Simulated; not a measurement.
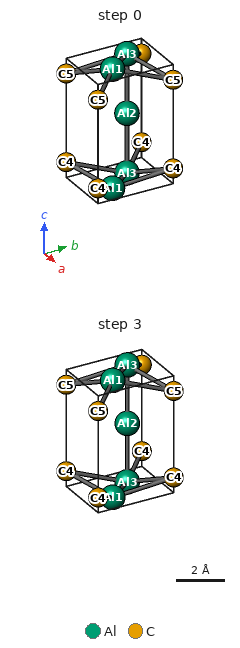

The structure of crystalline Al$_{3}$C$_{2}$ (a generated structure, set up in P-6m2) (coarse preliminary run) before (top) and after (bottom) a relaxation, at one scale.

A ball-and-stick model of the cell of the calculation, seen slightly off an axis.

Computed with DFT PBE, scalar-relativistic, plane waves, PAW.

The input:
```yaml
crystal:
  lattice:
    - [4.5884976073, 0.0, 0.0]
    - [-2.2942488036, 3.9737554931, 0.0]
    - [0.0, 0.0, 5.1398959375]
  atoms:
    - { symbol: Al, position: [0.6666666667, 0.3333333333, 0.0] }
    - { symbol: Al, position: [0.3333333333, 0.6666666667, 0.5] }
    - { symbol: Al, position: [0.3333333333, 0.6666666667, 0.0] }
    - { symbol: C, position: [0.0, 0.0, 0.1279443848] }
    - { symbol: C, position: [0.0, 0.0, 0.8720556152] }
basis:
  ecutwfc: 420
kpoints:
  mp_grid: { grid: [6, 6, 4] }
hamiltonian:
  xc: pbe
scf:
  occupations: { method: gaussian, width: 0.1 }
  lower_state_search: "off"
output:
  forces: true
  stress: true
  eigenvalues: true
relax:
  adjacent_minimum: "off"
  f_tol: 0.04
  max_steps: 70
  cell: { stress_tol: 0.4 }
```

Run as
```bash
dft run input.yaml --threads 1 --pin off --max-ram 2560MiB --backend cpu --events-out ev --progress --plain --runs-dir out
```

> Describe what moved and what it gained.

The energy falls by 2.9 meV per atom in 2 accepted moves (3 points after the start). The largest force component goes from 0.086 to 0.015 eV/Å. Pressure: −0.40 GPa at the start and −0.01 GPa at the end. The SCF was repeated once at an unchanged geometry on a basis and grid sized afresh for the cell, which shifted the energy by 0.1 meV per atom at most. The largest moves relative to the cell, 0.011 Å, are those of C4 and C5. C5 goes along −c. Al stays in place. The volume changes by −0.9 %, with a = b 4.588 → 4.611 Å (+0.5 %), c 5.140 → 5.043 Å (−1.9 %). Some distances before and after: Al2–Al3 2.570 → 2.522 Å, Al1–Al3 2.649 → 2.662 Å, Al1–C4 2.730 → 2.742 Å. The space group stays P-6m2 (No. 187).

The PBE cell relaxation behind this (5 atoms in its input) took 14 s (wall time) on one thread of Intel Xeon at 2.7 GHz, with a peak memory of 0.38 GiB. The host was shared, so the time is rough. The program was a development build.
